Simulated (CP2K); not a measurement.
# BNH6 (SMILES [BH3-][NH3+]): PBE/TZV2P-MOLOPT-PBE-GTH (core potential)

What is the vertical singlet–triplet gap of BNH6 at PBE/TZV2P-MOLOPT-PBE-GTH (core potential)? 

The results are computed with CP2K 2026.2.

## 1. The system as given

BNH6: 8 atoms, total charge 0, spin state singlet. As SMILES, `[BH3-][NH3+]`. Geometry: relaxed at PBE0-D4/def2-TZVP.

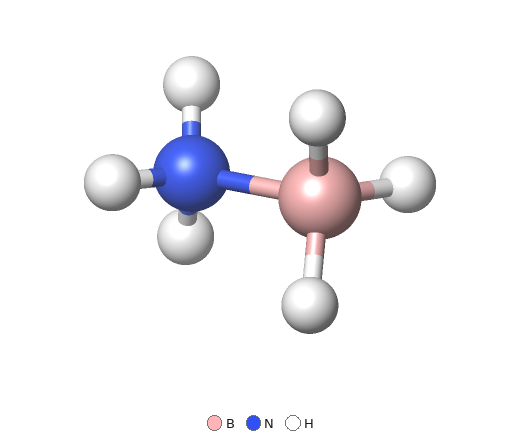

The structure, seen from a chosen angle (boron pink, nitrogen blue, hydrogen white).

## 2. The energy at PBE/TZV2P-MOLOPT-PBE-GTH (core potential)

molecule.inp reads:

```
&GLOBAL
 PROJECT_NAME molecule
 RUN_TYPE ENERGY
 PRINT_LEVEL MEDIUM
&END

&FORCE_EVAL
 METHOD QS
 &DFT
  BASIS_SET_FILE_NAME BASIS_MOLOPT_UZH
  POTENTIAL_FILE_NAME POTENTIAL_UZH
  &QS
   METHOD GPW
   EPS_DEFAULT 1.0E-10
  &END
  &MGRID
   CUTOFF 400
   REL_CUTOFF 50
   NGRIDS 4
  &END
  &POISSON
   PERIODIC NONE
   POISSON_SOLVER MULTIPOLE
  &END
  &SCF
   SCF_GUESS ATOMIC
   EPS_SCF 1.0E-06
   MAX_SCF 80
   ADDED_MOS 5
   &DIAGONALIZATION
    ALGORITHM STANDARD
   &END
   &MIXING
    METHOD PULAY_MIXING
    ALPHA 0.3
    NBUFFER 4
   &END
  &END
  &XC
   &XC_FUNCTIONAL PBE
   &END
  &END
  &PRINT
   &MOMENTS
    PERIODIC F
    REFERENCE COM
    MAX_MOMENT 1
   &END
   &MO ON
    ENERGIES T
    OCCUPATION_NUMBERS T
    NDIGITS 6
    &EACH
     QS_SCF 0
    &END
    ADD_LAST NUMERIC
   &END
   &HIRSHFELD OFF
   &END
  &END
 &END
 &SUBSYS
  &CELL
   ABC 9.5 9.1 9.9
   PERIODIC NONE
  &END
  &COORD
   UNIT bohr
   B     -0.3615046     0.4739433    -1.4652936
   N      0.3902284    -0.4820691     1.3827126
   H     -0.1477766    -1.3764765    -2.7986844
   H     -2.5182490     1.2277551    -1.2986198
   H      1.1421505     2.1289655    -1.9622916
   H      0.2660734     0.9580911     2.6431599
   H      2.1856572    -1.1551896     1.4273101
   H     -0.7823466    -1.8831121     1.9662600
  &END
  &TOPOLOGY
   &CENTER_COORDINATES
   &END
  &END
  &KIND B
   BASIS_SET TZV2P-MOLOPT-PBE-GTH-q3
   POTENTIAL GTH-PBE-q3
  &END
  &KIND N
   BASIS_SET TZV2P-MOLOPT-PBE-GTH-q5
   POTENTIAL GTH-PBE-q5
  &END
  &KIND H
   BASIS_SET TZV2P-MOLOPT-PBE-GTH-q1
   POTENTIAL GTH-PBE-q1
  &END
 &END
&END
```

Command:

```sh
$ OMP_NUM_THREADS=1 cp2k.psmp molecule.inp > molecule.out
```

Output:

```text
CP2K| version string:                                       CP2K version 2026.2
[...]
 GLOBAL| Method name                                                        CP2K
[...]
 GLOBAL| Run type                                                         ENERGY
[...]
 DFT| Spin restricted Kohn-Sham (RKS) calculation                            RKS
 DFT| Multiplicity                                                             1
[...]
 DFT| Charge                                                                   0
[...]
 FUNCTIONAL| PBE:
 QS| Method:                                                                 GPW
[...]
 QS| Density cutoff [a.u.]:                                                200.0
[...]
 QS| Relative density cutoff [a.u.]:                                        25.0
[...]
                             - Atoms:                                          8
[...]
                             - Spherical basis functions:                    142
[...]
 Number of electrons:                                                         14
[...]
     1 NoMix/Diag. 0.30E+00    1.8     1.06673764       -15.9154715391 -1.59E+01
[...]
    21 Pulay/Diag. 0.30E+00    2.1     0.00000059       -16.3415219609  3.69E-07
  *** SCF run converged in    21 steps ***
[...]
  Overlap energy of the core charge distribution:               0.00000353782503
  Self energy of the core charge distribution:                -39.33973256334572
  Core Hamiltonian energy:                                     12.45357228696051
  Hartree energy:                                              16.31527340946603
  Exchange-correlation energy:                                 -5.77063863177987
  Total energy:                                               -16.34152196087403
[...]
                     Mulliken Population Analysis
 #  Atom  Element  Kind  Atomic population                           Net charge
       1     B        1          3.057035                             -0.057035
       2     N        2          4.898459                              0.101541
       3     H        3          1.031543                             -0.031543
       4     H        3          1.030899                             -0.030899
       5     H        3          1.031337                             -0.031337
       6     H        3          0.983523                              0.016477
       7     H        3          0.983491                              0.016509
       8     H        3          0.983712                              0.016288
 # Total charge                             14.000000                  0.000000
[...]
  Dipole moment [Debye]
    X=  0.1287413E+01 Y= -0.1640435E+01 Z=  0.4870512E+01  Total=      5.2981452
 ENERGY| Total FORCE_EVAL ( QS ) energy [hartree]            -16.341521960874026
[...]
```

It took 46 s on 1 thread of Intel Xeon Platinum 8259CL at 2.50GHz (Skylake/Cascade Lake), shared host; peak memory 1 GiB.

## 3. The triplet

mol.inp reads:

```
&GLOBAL
    PROJECT mol
    RUN_TYPE ENERGY
    PRINT_LEVEL MEDIUM
&END GLOBAL

&FORCE_EVAL
    METHOD QS
    &DFT
        BASIS_SET_FILE_NAME BASIS_MOLOPT_UZH
        POTENTIAL_FILE_NAME POTENTIAL_UZH
        CHARGE 0
        MULTIPLICITY 3
        UKS T
        &QS
            METHOD GPW
            EPS_DEFAULT 1.0E-10
        &END QS
        &MGRID
            CUTOFF 400
            REL_CUTOFF 50
            NGRIDS 4
        &END MGRID
        &POISSON
            PERIODIC NONE
            POISSON_SOLVER MULTIPOLE
        &END POISSON
        &SCF
            SCF_GUESS ATOMIC
            EPS_SCF 1.0E-06
            MAX_SCF 40
            &OT ON
                MINIMIZER DIIS
                PRECONDITIONER FULL_ALL
            &END OT
            &OUTER_SCF
                EPS_SCF 1.0E-06
                MAX_SCF 6
            &END OUTER_SCF
        &END SCF
        &XC
            &XC_FUNCTIONAL PBE
            &END XC_FUNCTIONAL
        &END XC
        &PRINT
            &MOMENTS
                PERIODIC F
                REFERENCE COM
                MAX_MOMENT 1
            &END MOMENTS
            &MO_CUBES
                NLUMO 3
                NHOMO -1
                WRITE_CUBE F
            &END MO_CUBES
            &HIRSHFELD OFF
            &END HIRSHFELD
        &END PRINT
    &END DFT
    &SUBSYS
        &CELL
            ABC [angstrom] 9.5 9.1 9.9
            PERIODIC NONE
        &END CELL
        &COORD
            SCALED T
            B    0.48912632   0.52041209   0.42583333
            N    0.53100000   0.46481868   0.57806566
            H    0.50103158   0.41280769   0.35456061
            H    0.36898947   0.56424725   0.43474242
            H    0.57288421   0.61665385   0.39926768
            H    0.52408421   0.54856593   0.64543939
            H    0.63101053   0.42567582   0.58044949
            H    0.46568421   0.38334615   0.60925758
        &END COORD
        &KIND B
            BASIS_SET TZV2P-MOLOPT-PBE-GTH-q3
            POTENTIAL GTH-PBE-q3
        &END KIND
        &KIND N
            BASIS_SET TZV2P-MOLOPT-PBE-GTH-q5
            POTENTIAL GTH-PBE-q5
        &END KIND
        &KIND H
            BASIS_SET TZV2P-MOLOPT-PBE-GTH-q1
            POTENTIAL GTH-PBE-q1
        &END KIND
    &END SUBSYS
&END FORCE_EVAL
```

Command:

```sh
$ OMP_NUM_THREADS=1 cp2k.psmp mol.inp > mol.out
```

Output:

```text
CP2K| version string:                                       CP2K version 2026.2
[...]
 GLOBAL| Method name                                                        CP2K
[...]
 GLOBAL| Run type                                                         ENERGY
[...]
 DFT| Spin unrestricted (spin-polarized) Kohn-Sham calculation               UKS
 DFT| Multiplicity                                                             3
[...]
 DFT| Charge                                                                   0
[...]
 FUNCTIONAL| PBE:
 QS| Method:                                                                 GPW
[...]
 QS| Density cutoff [a.u.]:                                                200.0
[...]
 QS| Relative density cutoff [a.u.]:                                        25.0
[...]
                             - Atoms:                                          8
[...]
                             - Spherical basis functions:                    142
[...]
 Number of electrons:                                                          8
[...]
     1 OT DIIS     0.15E+00    3.1     0.06085423       -14.8660837303 -1.49E+01
[...]
    37 OT DIIS     0.15E+00    3.5     0.00000091       -16.0908773583 -1.87E-09
  *** SCF run converged in    37 steps ***
[...]
  Overlap energy of the core charge distribution:               0.00000353782503
  Self energy of the core charge distribution:                -39.33973256334572
  Core Hamiltonian energy:                                     12.42872630558422
  Hartree energy:                                              16.47153261038023
  Exchange-correlation energy:                                 -5.65140724875225
  Total energy:                                               -16.09087735830849
[...]
                     Mulliken Population Analysis
 #  Atom  Element  Kind  Atomic population (alpha,beta) Net charge  Spin moment
       1     B        1         1.702637     1.125407     0.171955     0.577230
       2     N        2         1.750539     2.324754     0.924707    -0.574215
       3     H        3         0.520492     0.419851     0.059657     0.100641
       4     H        3         0.592288     0.264920     0.142793     0.327368
       5     H        3         0.520243     0.419802     0.059955     0.100440
       6     H        3         0.964041     0.483854    -0.447895     0.480186
       7     H        3         0.985374     0.477618    -0.462992     0.507756
       8     H        3         0.964386     0.483792    -0.448178     0.480594
 # Total charge and spin        8.000000     6.000000     0.000000     2.000000
[...]
  Dipole moment [Debye]
    X= -0.2623842E+00 Y=  0.5030796E-01 Z=  0.1927318E+00  Total=      0.3294266
[...]
 WARNING : did not converge in ot_eigensolver
 number of iterations          299  exceeded maximum
 current gradient / target gradient   1.7454268579945359E-003  /    1.0000000000000001E-005
[...]
 WARNING : did not converge in ot_eigensolver
 number of iterations          299  exceeded maximum
 current gradient / target gradient   1.1396631384985498E-003  /    1.0000000000000001E-005
[...]
 HOMO - LUMO gap [eV] :    0.154322
 ENERGY| Total FORCE_EVAL ( QS ) energy [hartree]            -16.090877358308486
[...]
```

It took 2.3 min on 1 thread of Intel Xeon Platinum 8259CL at 2.50GHz (Skylake/Cascade Lake), shared host; peak memory 0.96 GiB.

## 4. What came out

Level: PBE/TZV2P-MOLOPT-PBE-GTH (core potential).

| quantity | value |
| --- | --- |
| singlet: total energy | -16.34152 Eh |
| singlet: dipole moment | 5.30 D |
| singlet: HOMO energy | -6.39 eV |
| singlet: LUMO energy | -0.47 eV |
| singlet: HOMO–LUMO gap | 5.92 eV |
| triplet: total energy | -16.09088 Eh |
| triplet: dipole moment | 0.33 D |
| triplet: HOMO energy (highest over α and β) | -0.95 eV |
| triplet: ⟨S²⟩ | 2.004 |
| vertical energy of the triplet above the singlet | 6.820 eV |

At this shape the triplet lies 6.82 eV (658 kJ/mol) above the singlet.
